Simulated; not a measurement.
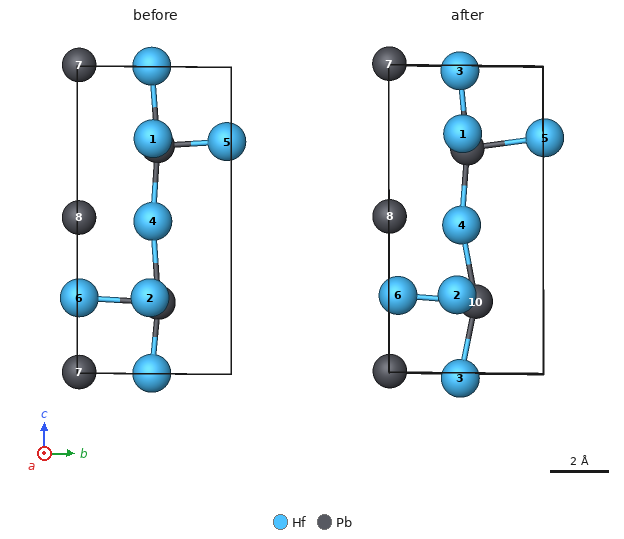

The structure of a crystal of Hf3Pb2 (a generated structure, set up in P1) (coarse preliminary run) before (left) and after (right) a relaxation, at one scale.

The picture is a ball-and-stick view of the cell of the calculation, seen along the a axis.

These are results of an electronic-structure code, DFT PBE, scalar-relativistic, plane waves, PAW, not measurements.

The input:
```yaml
crystal:
  lattice:
    - [-5.3832390845, -0.0766671198, -0.012359836]
    - [-0.012359836, 0.0215361163, -5.3466318114]
    - [-0.1533342396, -10.6620107144, 0.0430722325]
  atoms:
    - { symbol: Hf, position: [-0.0277988887, 0.4924924463, 0.7655790971] }
    - { symbol: Hf, position: [-0.0298371589, 0.4728809936, 0.2476442072] }
    - { symbol: Hf, position: [0.5078586647, 0.4839904986, 0.0016084106] }
    - { symbol: Hf, position: [0.4897117175, 0.4911496002, 0.496319993] }
    - { symbol: Hf, position: [0.500714308, -0.0286462198, 0.7580725166] }
    - { symbol: Hf, position: [0.4993611799, 0.0135889217, 0.2453494925] }
    - { symbol: Pb, position: [0.0351836326, 0.0127955915, 0.0037262871] }
    - { symbol: Pb, position: [0.0122245381, 0.0120652771, 0.5069059843] }
    - { symbol: Pb, position: [0.4990670662, 0.5223779838, 0.7424833352] }
    - { symbol: Pb, position: [0.5135149406, 0.5273049071, 0.2323106763] }
basis:
  ecutwfc: 420
kpoints:
  mp_grid: { grid: [4, 4, 2] }
hamiltonian:
  xc: pbe
scf:
  occupations: { method: gaussian, width: 0.2 }
  lower_state_search: "off"
output:
  forces: true
  stress: true
  eigenvalues: true
relax:
  adjacent_minimum: "off"
  f_tol: 0.025
  max_steps: 60
  cell: { stress_tol: 0.25 }
```

Run as
```bash
dft run input.yaml --threads 1 --pin off --max-ram 2048MiB --backend cpu --events-out ev --progress --plain --runs-dir out
```

Describe what moved and what it gained.

Answer. The run was cut off at its time limit before the relaxation converged, so the last structure is only a point on the way. Over 2 geometry steps the energy falls by 322 meV per atom. The largest force component goes from 6.4 to 1.6 eV/Å. The pressure goes from 2.39 to −0.20 GPa. The atom that moves furthest relative to the cell is Hf6 (0.25 Å roughly along +b). By element the largest moves are Hf 0.25 Å, Pb 0.21 Å. The volume changes by −0.7 %, with a 5.384 → 5.328 Å (−1.0 %), b 5.347 → 5.358 Å (+0.2 %), c 10.663 → 10.679 Å (+0.1 %), α 90.5° → 90.6°, β 88.4° → 87.6°, γ 89.7° → 89.9°. Near-neighbour distances that change, for instance: Hf3–Hf5 3.762 → 3.319 Å, Hf4–Hf6 3.683 → 3.293 Å, Hf2–Hf6 3.752 → 3.366 Å, Hf5–Pb9 2.405 → 2.716 Å. Among the angles between lasting bonds that change: Pb10–Hf2–Pb10 165.7° → 151.4°, Hf2–Pb10–Hf2 165.7° → 151.4°, Hf3–Pb10–Hf4 170.1° → 158.2°. The space group stays P1 (No. 1).

The PBE cell relaxation behind this (10 atoms in its input) was stopped at its time limit after 6.5 min of wall time on one thread of Arm Neoverse V1, with a peak memory of 0.9 GiB. The host was shared, so the time is rough. The program was a development build.
